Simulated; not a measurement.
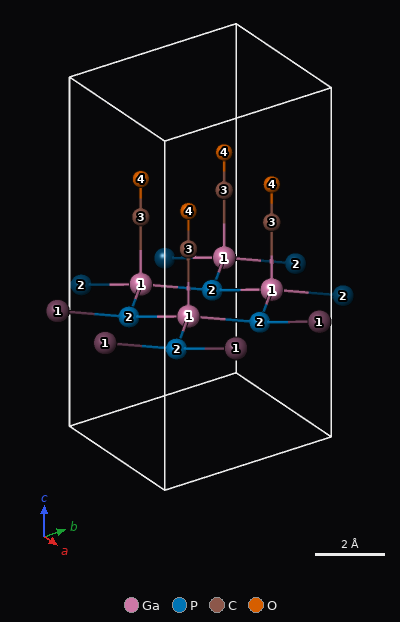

Fig. 1: The structure as given in the input (ball-and-stick view of the 2 × 2 repeat of the cell, with the vacuum cut short, seen slightly off an axis; neighbours outside the cell are drawn fainter; atoms are numbered from 1 in the order of the input). An atom can appear more than once, as a periodic image. Near neighbours in the periodic cell (some may lie outside the picture): Ga has 1 C at 2.04 Å and 3 P at 2.28 Å; P has 3 Ga at 2.28 Å; C has 1 Ga at 2.04 Å and 1 O at 1.15 Å; O has 1 C at 1.15 Å.

Geometry relaxation, with input and output: GaPCO (part 1 of 2)

- system: GaPCO (slab, 4 atoms in the cell)
- method: DFT PBE+D3(BJ), scalar-relativistic, plane waves, PAW, PAW set soft_1, no spin polarisation

The input holds or restrains some coordinates. Forces given for the steps count only the free coordinates. Figures and captions count atoms from 1; the log counts them from 0 in places.

## Input file
```yaml
crystal:
  lattice:
    - [3.8812079124, 0.0, 0.0]
    - [-1.9406039562, 3.3612246495, 0.0]
    - [0.0, 0.0, 17.0468048773]
  atoms:
    - { symbol: Ga, position: [0.3333333333, 0.6666666667, 0.2579254534] }
    - { symbol: P, position: [0.6666666667, 0.3333333333, 0.234648078] }
    - { symbol: C, position: [0.3333333333, 0.6666666667, 0.3775959732] }
    - { symbol: O, position: [0.3333333333, 0.6666666667, 0.4450572956] }
basis:
  ecutwfc: 420
kpoints:
  mp_grid: { grid: [9, 9, 1] }
hamiltonian:
  xc: pbe
  pseudopotentials: { kind: paw, paw: { folder: soft_1 } }
  dispersion: d3bj
scf:
  occupations: { method: gaussian, width: 0.05 }
output:
  forces: true
  eigenvalues: true
relax:
  adjacent_minimum: "off"
  f_tol: 0.025
  max_steps: 16
  constraints: [{ sites: [0, 1] }, { sites: [2, 3], fix: xy }]
efield:
  axis: 3
  dipole_correction: true
  ramp_width: 0.04
```

Run on 1 thread of Intel Xeon (Sapphire Rapids), 32 GiB of memory available, shared host.

Launch command:
```bash
dft run input.yaml --threads 1 --pin off --max-ram 3072MiB --backend cpu --events-out ev --progress --plain --runs-dir out
```

## What the program printed
```
Engine: dft, x86_64-unknown-linux-gnu
Pseudopotentials: kind: paw
Pseudopotential: Ga, paw, valence charge 13, recommended cutoff 420 eV (normal), [file]
Pseudopotential: P, paw, valence charge 5, recommended cutoff 420 eV (normal), [file]
Pseudopotential: C, paw, valence charge 4, recommended cutoff 420 eV (normal), [file]
Pseudopotential: O, paw, valence charge 6, recommended cutoff 420 eV (normal), [file]
Functional definition: PBE
  parameter kappa = 0.804
  parameter beta = 0.06672455060314922
  exchange = pbe_x(kappa = kappa, mu = beta*pi^2/3)
  correlation = pbe_c(beta = beta)
Crystal: 4 atoms, lattice volume = 222.386 Å³
Basis set: ecut = 420 eV, 4377 PW (Γ), exchange–correlation on 54×54×240 points (8 copies of the dense FFT grid, shifted against one another)
Bands: 18, of which v1, the nominal top of the filled ones, is band 14 counted from 1 (13 counted from 0)
Symmetry: 6 space group operations
Space group: P3m1 (ITA 156), of the structure as read, at distance tolerance 6.1e-5 Å
k-points: 12 of 81 (time reversal used)
Non-local potential: Ga, projectors of the file, l = 0: 2, l = 1: 2, l = 2: 3, l = 3: 1
Non-local potential: P, projectors of the file, l = 0: 2, l = 1: 2, l = 2: 1
Non-local potential: C, projectors of the file, l = 0: 2, l = 1: 2, l = 2: 1
Non-local potential: O, projectors of the file, l = 0: 2, l = 1: 2, l = 2: 1
PAW form: soft (Blöchl's): semilocal exchange-correlation on the pseudo side does not see the compensation charge
PAW one-centre angular grid: Ga, 590 points (default); XC on 64 Gauss nodes
PAW one-centre angular grid: P, 110 points (default); XC on 64 Gauss nodes
PAW one-centre angular grid: C, 110 points (default); XC on 64 Gauss nodes
PAW one-centre angular grid: O, 110 points (default); XC on 64 Gauss nodes
Initial density: superposition of atomic densities (neutral atoms: chi_scale 0, normalization atom)
Initial wavefunctions: pseudopotential atomic-orbital guess
Functional: x = pbe(κ = 0.804, μ = 0.2195149727645171), c = pbe(β = 0.06672455060314922)
SCF iter   1: F=—  HF=-5356.760600 eV  |F-HF|=—  |Δ(HF+E_count)|=         —  Δρ=4.33e-2  dr2=3.92e0  ethr=3.10e-3  p=-0.000 e·Å  D=-7.45e-7 V/Å  ΔV_dip=0.00 eV  dr2_dipole=9.79e-2  V_vac-E_F(+/−)=6.14/6.14 eV  ⟨swp⟩=7.7  Hψ=1452  notcnv=0
efield: sawtooth ramp at fractional position 0.8199 (placed from the atoms, in the widest stretch of the axis that holds none; the zero of the levels goes with the place), width 0.0400; the density the first Hamiltonian is built on has a dipole p = -0.000 e·Å; the dipole correction subtracts the counter field D = -7.45e-7 V/Å, which shifts the + side's vacuum level by +0.00 eV against the − side's; the planar-averaged density in the ramp window peaks in size at 5.7e-6 e/Å³
preconditioner: auto → Resta (q_TF=auto, 1.932 Å⁻¹)  ε∞=2.1  [insulator: Δε(μ)=2.454 eV  Ē_g=12.344 eV  σ=0.050 eV  W_gap=1.00  n_scr=28 (ndim 8)  ℏωp=12.7 eV  f_vac=0.605  D(μ)=0.00/eV (n_scr^D=0)  ε∞_Penn≈2.1  vacuum switching on, ρ_ref=1.1e-2 e/Å³]
SCF iter   2: F=—  HF=-5355.921512 eV  |F-HF|=—  |Δ(HF+E_count)|=   8.39e-1  Δρ=2.17e-2  dr2=1.37e0  ethr=3.10e-3  p=0.122 e·Å  D=9.90e-2 V/Å  ΔV_dip=-1.69 eV  dr2_dipole=1.22e-1  V_vac-E_F(+/−)=4.71/6.40 eV  ⟨swp⟩=3.0  Hψ=574  notcnv=0
SCF iter   3: F=—  HF=-5355.808181 eV  |F-HF|=—  |Δ(HF+E_count)|=   1.13e-1  Δρ=1.20e-2  dr2=7.46e-1  ethr=3.10e-3  p=0.002 e·Å  D=1.68e-3 V/Å  ΔV_dip=-0.03 eV  dr2_dipole=1.47e-1  V_vac-E_F(+/−)=5.05/5.08 eV  ⟨swp⟩=4.1  Hψ=486  notcnv=0
SCF iter   4: F=—  HF=-5355.698775 eV  |F-HF|=—  |Δ(HF+E_count)|=   1.09e-1  Δρ=6.45e-3  dr2=1.34e-1  ethr=2.67e-3  p=0.099 e·Å  D=8.06e-2 V/Å  ΔV_dip=-1.37 eV  dr2_dipole=2.48e-2  V_vac-E_F(+/−)=4.15/5.53 eV  ⟨swp⟩=2.9  Hψ=375  notcnv=0
SCF iter   5: F=—  HF=-5355.681699 eV  |F-HF|=—  |Δ(HF+E_count)|=   1.71e-2  Δρ=2.83e-3  dr2=1.61e-2  ethr=4.79e-4  p=0.067 e·Å  D=5.43e-2 V/Å  ΔV_dip=-0.93 eV  dr2_dipole=1.70e-3  V_vac-E_F(+/−)=4.36/5.28 eV  ⟨swp⟩=2.3  Hψ=426  notcnv=0
SCF iter   6: F=—  HF=-5355.680631 eV  |F-HF|=—  |Δ(HF+E_count)|=   1.07e-3  Δρ=7.83e-4  dr2=2.18e-3  ethr=5.75e-5  p=0.072 e·Å  D=5.84e-2 V/Å  ΔV_dip=-1.00 eV  dr2_dipole=4.87e-4  V_vac-E_F(+/−)=4.33/5.33 eV  ⟨swp⟩=2.4  Hψ=378  notcnv=0
SCF iter   7: F=—  HF=-5355.680561 eV  |F-HF|=—  |Δ(HF+E_count)|=   6.98e-5  Δρ=2.94e-4  dr2=4.35e-4  ethr=7.79e-6  p=0.069 e·Å  D=5.59e-2 V/Å  ΔV_dip=-0.95 eV  dr2_dipole=1.04e-4  V_vac-E_F(+/−)=4.35/5.30 eV  ⟨swp⟩=2.1  Hψ=358  notcnv=0
SCF iter   8: F=—  HF=-5355.680606 eV  |F-HF|=—  |Δ(HF+E_count)|=   4.50e-5  Δρ=9.44e-5  dr2=6.48e-5  ethr=1.55e-6  p=0.066 e·Å  D=5.39e-2 V/Å  ΔV_dip=-0.92 eV  dr2_dipole=1.25e-5  V_vac-E_F(+/−)=4.36/5.28 eV  ⟨swp⟩=2.0  Hψ=241  notcnv=0
SCF iter   9: F=-5355.680595 eV  HF=-5355.680606 eV  |F-HF|=1.10e-5  |Δ(HF+E_count)|=   6.25e-7  Δρ=3.70e-5  dr2=1.11e-5  ethr=5.58e-8  p=0.066 e·Å  D=5.41e-2 V/Å  ΔV_dip=-0.92 eV  dr2_dipole=2.47e-6  V_vac-E_F(+/−)=4.36/5.28 eV  ⟨swp⟩=7.9  Hψ=1142  notcnv=0
SCF 1 converged in 9 iterations: F = -5355.680595 eV  dr2 = 1.11e-5
  greatest PAW one-centre occupation: 0.995 electrons in one spin orbital (limit 2), on the Ga atom at site 0 (counted from 0), in its partial waves of l = 2
relax step   1: F+E_penalty+E_count = -5355.68059531 eV  Δ(F+E_penalty+E_count) = +0.000e0 eV  max|allowed force component| = 1.093e0 eV/Å  Δτ_max = 0.0000 Å  (9 SCF iters, dr2 threshold 1.56e-5 eV, accepted)
Initial density: handed on by an earlier stage of this run
Initial wavefunctions: those handed on with the density
iter 1 solved again at ethr=6.43e-5 eV; its pass at ethr=3.10e-3 eV (dr2=1.80e-2 eV) is discarded
SCF iter   1: F=—  HF=-5355.711928 eV  |F-HF|=—  |Δ(HF+E_count)|=         —  Δρ=5.34e-3  dr2=1.88e-2  ethr=6.43e-5  p=0.066 e·Å  D=5.41e-2 V/Å  ΔV_dip=-0.92 eV  dr2_dipole=3.49e-4  V_vac-E_F(+/−)=4.34/5.26 eV  ⟨swp⟩=1.2  Hψ=995  notcnv=0
efield: sawtooth ramp at fractional position 0.8199 (handed on by an earlier solve), width 0.0400; the density the first Hamiltonian is built on has a dipole p = 0.066 e·Å; the dipole correction subtracts the counter field D = 5.41e-2 V/Å, which shifts the + side's vacuum level by -0.92 eV against the − side's; the planar-averaged density in the ramp window peaks in size at 6.1e-6 e/Å³
preconditioner: auto → Resta (q_TF=auto, 1.932 Å⁻¹)  ε∞=2.0  [insulator: Δε(μ)=2.018 eV  Ē_g=12.406 eV  σ=0.050 eV  W_gap=1.00  n_scr=28 (ndim 8)  ℏωp=12.7 eV  f_vac=0.625  D(μ)=0.00/eV (n_scr^D=0)  ε∞_Penn≈2.0  vacuum switching on, ρ_ref=1.1e-2 e/Å³]
SCF iter   2: F=—  HF=-5355.710302 eV  |F-HF|=—  |Δ(HF+E_count)|=   1.63e-3  Δρ=2.72e-3  dr2=7.84e-3  ethr=6.43e-5  p=0.074 e·Å  D=6.01e-2 V/Å  ΔV_dip=-1.03 eV  dr2_dipole=4.90e-4  V_vac-E_F(+/−)=4.30/5.33 eV  ⟨swp⟩=2.0  Hψ=421  notcnv=0
SCF iter   3: F=—  HF=-5355.710520 eV  |F-HF|=—  |Δ(HF+E_count)|=   2.19e-4  Δρ=1.34e-3  dr2=8.03e-3  ethr=2.80e-5  p=0.064 e·Å  D=5.22e-2 V/Å  ΔV_dip=-0.89 eV  dr2_dipole=1.72e-3  V_vac-E_F(+/−)=4.33/5.22 eV  ⟨swp⟩=2.2  Hψ=305  notcnv=0
SCF iter   4: F=—  HF=-5355.709560 eV  |F-HF|=—  |Δ(HF+E_count)|=   9.60e-4  Δρ=5.96e-4  dr2=1.35e-3  ethr=2.80e-5  p=0.074 e·Å  D=6.04e-2 V/Å  ΔV_dip=-1.03 eV  dr2_dipole=3.00e-4  V_vac-E_F(+/−)=4.27/5.30 eV  ⟨swp⟩=1.8  Hψ=239  notcnv=0
SCF iter   5: F=—  HF=-5355.709363 eV  |F-HF|=—  |Δ(HF+E_count)|=   1.97e-4  Δρ=1.13e-4  dr2=1.55e-5  ethr=4.82e-6  p=0.072 e·Å  D=5.83e-2 V/Å  ΔV_dip=-0.99 eV  dr2_dipole=4.15e-7  V_vac-E_F(+/−)=4.29/5.29 eV  ⟨swp⟩=1.0  Hψ=288  notcnv=0
SCF iter   6: F=-5355.709363 eV  HF=-5355.709364 eV  |F-HF|=1.28e-6  |Δ(HF+E_count)|=   6.98e-7  Δρ=2.65e-5  dr2=1.93e-6  ethr=5.53e-8  p=0.072 e·Å  D=5.83e-2 V/Å  ΔV_dip=-0.99 eV  dr2_dipole=2.30e-7  V_vac-E_F(+/−)=4.29/5.29 eV  ⟨swp⟩=7.2  Hψ=1017  notcnv=0
SCF 2 converged in 6 iterations: F = -5355.709363 eV  dr2 = 1.93e-6
relax step   2: F+E_penalty+E_count = -5355.70936260 eV  Δ(F+E_penalty+E_count) = -2.877e-2 eV  max|allowed force component| = 6.259e-1 eV/Å  Δτ_max = 0.0439 Å  (6 SCF iters, dr2 threshold 7.47e-5 eV, accepted)
iter 1 solved again at ethr=3.11e-4 eV; its pass at ethr=3.10e-3 eV (dr2=8.72e-2 eV) is discarded
SCF iter   1: F=—  HF=-5355.754033 eV  |F-HF|=—  |Δ(HF+E_count)|=         —  Δρ=1.22e-2  dr2=9.46e-2  ethr=3.11e-4  p=0.072 e·Å  D=5.83e-2 V/Å  ΔV_dip=-0.99 eV  dr2_dipole=4.13e-4  V_vac-E_F(+/−)=4.22/5.22 eV  ⟨swp⟩=1.2  Hψ=1181  notcnv=0
efield: sawtooth ramp at fractional position 0.8199 (handed on by an earlier solve), width 0.0400; the density the first Hamiltonian is built on has a dipole p = 0.072 e·Å; the dipole correction subtracts the counter field D = 5.83e-2 V/Å, which shifts the + side's vacuum level by -0.99 eV against the − side's; the planar-averaged density in the ramp window peaks in size at 5.4e-6 e/Å³
preconditioner: auto → Resta (q_TF=auto, 1.932 Å⁻¹)  ε∞=2.1  [insulator: Δε(μ)=1.994 eV  Ē_g=12.345 eV  σ=0.050 eV  W_gap=1.00  n_scr=28 (ndim 8)  ℏωp=12.7 eV  f_vac=0.619  D(μ)=0.00/eV (n_scr^D=0)  ε∞_Penn≈2.1  vacuum switching on, ρ_ref=1.1e-2 e/Å³]
SCF iter   2: F=—  HF=-5355.745496 eV  |F-HF|=—  |Δ(HF+E_count)|=   8.54e-3  Δρ=6.25e-3  dr2=3.33e-2  ethr=3.11e-4  p=0.079 e·Å  D=6.45e-2 V/Å  ΔV_dip=-1.10 eV  dr2_dipole=2.79e-4  V_vac-E_F(+/−)=4.22/5.31 eV  ⟨swp⟩=2.4  Hψ=436  notcnv=0
SCF iter   3: F=—  HF=-5355.744285 eV  |F-HF|=—  |Δ(HF+E_count)|=   1.21e-3  Δρ=3.17e-3  dr2=1.79e-2  ethr=1.19e-4  p=0.073 e·Å  D=5.94e-2 V/Å  ΔV_dip=-1.01 eV  dr2_dipole=7.22e-4  V_vac-E_F(+/−)=4.18/5.20 eV  ⟨swp⟩=2.3  Hψ=352  notcnv=0
SCF iter   4: F=—  HF=-5355.741646 eV  |F-HF|=—  |Δ(HF+E_count)|=   2.64e-3  Δρ=4.48e-4  dr2=8.40e-4  ethr=6.39e-5  p=0.081 e·Å  D=6.60e-2 V/Å  ΔV_dip=-1.12 eV  dr2_dipole=2.04e-4  V_vac-E_F(+/−)=4.16/5.28 eV  ⟨swp⟩=2.0  Hψ=406  notcnv=0
SCF iter   5: F=—  HF=-5355.741535 eV  |F-HF|=—  |Δ(HF+E_count)|=   1.11e-4  Δρ=2.07e-4  dr2=6.63e-5  ethr=3.00e-6  p=0.078 e·Å  D=6.35e-2 V/Å  ΔV_dip=-1.08 eV  dr2_dipole=1.45e-5  V_vac-E_F(+/−)=4.17/5.26 eV  ⟨swp⟩=1.5  Hψ=246  notcnv=0
SCF iter   6: F=-5355.741535 eV  HF=-5355.741535 eV  |F-HF|=1.23e-7  |Δ(HF+E_count)|=   1.91e-7  Δρ=6.33e-5  dr2=4.40e-6  ethr=8.74e-8  p=0.079 e·Å  D=6.42e-2 V/Å  ΔV_dip=-1.09 eV  dr2_dipole=2.41e-8  V_vac-E_F(+/−)=4.17/5.26 eV  ⟨swp⟩=8.0  Hψ=1055  notcnv=0
SCF 3 converged in 6 iterations: F = -5355.741535 eV  dr2 = 4.40e-6
relax step   3: F+E_penalty+E_count = -5355.74153490 eV  Δ(F+E_penalty+E_count) = -3.217e-2 eV  max|allowed force component| = 2.152e-1 eV/Å  Δτ_max = 0.0996 Å  (6 SCF iters, dr2 threshold 2.45e-5 eV, accepted)
SCF iter   1: F=—  HF=-5355.752320 eV  |F-HF|=—  |Δ(HF+E_count)|=         —  Δρ=6.98e-3  dr2=2.93e-2  ethr=1.15e-3  p=0.079 e·Å  D=6.42e-2 V/Å  ΔV_dip=-1.09 eV  dr2_dipole=1.84e-4  V_vac-E_F(+/−)=4.13/5.23 eV  ⟨swp⟩=3.8  Hψ=740  notcnv=0
efield: sawtooth ramp at fractional position 0.8199 (handed on by an earlier solve), width 0.0400; the density the first Hamiltonian is built on has a dipole p = 0.079 e·Å; the dipole correction subtracts the counter field D = 6.42e-2 V/Å, which shifts the + side's vacuum level by -1.09 eV against the − side's; the planar-averaged density in the ramp window peaks in size at 5.9e-6 e/Å³
preconditioner: auto → Resta (q_TF=auto, 1.932 Å⁻¹)  ε∞=2.1  [insulator: Δε(μ)=1.924 eV  Ē_g=12.296 eV  σ=0.050 eV  W_gap=1.00  n_scr=28 (ndim 8)  ℏωp=12.7 eV  f_vac=0.616  D(μ)=0.00/eV (n_scr^D=0)  ε∞_Penn≈2.1  vacuum switching on, ρ_ref=1.1e-2 e/Å³]
SCF iter   2: F=—  HF=-5355.748564 eV  |F-HF|=—  |Δ(HF+E_count)|=   3.76e-3  Δρ=3.67e-3  dr2=9.56e-3  ethr=1.05e-4  p=0.084 e·Å  D=6.86e-2 V/Å  ΔV_dip=-1.17 eV  dr2_dipole=2.11e-4  V_vac-E_F(+/−)=4.11/5.28 eV  ⟨swp⟩=2.0  Hψ=518  notcnv=0
SCF iter   3: F=—  HF=-5355.748449 eV  |F-HF|=—  |Δ(HF+E_count)|=   1.15e-4  Δρ=1.55e-3  dr2=5.87e-3  ethr=3.41e-5  p=0.077 e·Å  D=6.31e-2 V/Å  ΔV_dip=-1.07 eV  dr2_dipole=8.03e-4  V_vac-E_F(+/−)=4.12/5.19 eV  ⟨swp⟩=2.3  Hψ=314  notcnv=0
SCF iter   4: F=—  HF=-5355.747812 eV  |F-HF|=—  |Δ(HF+E_count)|=   6.37e-4  Δρ=5.38e-4  dr2=1.39e-3  ethr=2.10e-5  p=0.086 e·Å  D=7.01e-2 V/Å  ΔV_dip=-1.19 eV  dr2_dipole=3.78e-4  V_vac-E_F(+/−)=4.08/5.27 eV  ⟨swp⟩=2.0  Hψ=254  notcnv=0
SCF iter   5: F=—  HF=-5355.747615 eV  |F-HF|=—  |Δ(HF+E_count)|=   1.97e-4  Δρ=1.29e-4  dr2=1.74e-5  ethr=4.96e-6  p=0.083 e·Å  D=6.72e-2 V/Å  ΔV_dip=-1.15 eV  dr2_dipole=1.93e-6  V_vac-E_F(+/−)=4.10/5.25 eV  ⟨swp⟩=1.4  Hψ=221  notcnv=0
SCF iter   6: F=-5355.747615 eV  HF=-5355.747615 eV  |F-HF|=4.85e-7  |Δ(HF+E_count)|=   2.58e-7  Δρ=4.32e-5  dr2=2.90e-6  ethr=1.96e-8  p=0.083 e·Å  D=6.76e-2 V/Å  ΔV_dip=-1.15 eV  dr2_dipole=1.72e-7  V_vac-E_F(+/−)=4.10/5.25 eV  ⟨swp⟩=7.9  Hψ=1115  notcnv=0
SCF 4 converged in 6 iterations: F = -5355.747615 eV  dr2 = 2.90e-6
relax step   4: F+E_penalty+E_count = -5355.74761461 eV  Δ(F+E_penalty+E_count) = -6.080e-3 eV  max|allowed force component| = 3.646e-2 eV/Å  Δτ_max = 0.0583 Å  (6 SCF iters, dr2 threshold 5.47e-6 eV, accepted)
```

Timing: the PBE+D3(BJ) relaxation behind this (4 atoms in its input) took 28 s of wall time on one thread of Intel Xeon Platinum 8488C (Sapphire Rapids). The machine was shared with other jobs. The program was a development build.
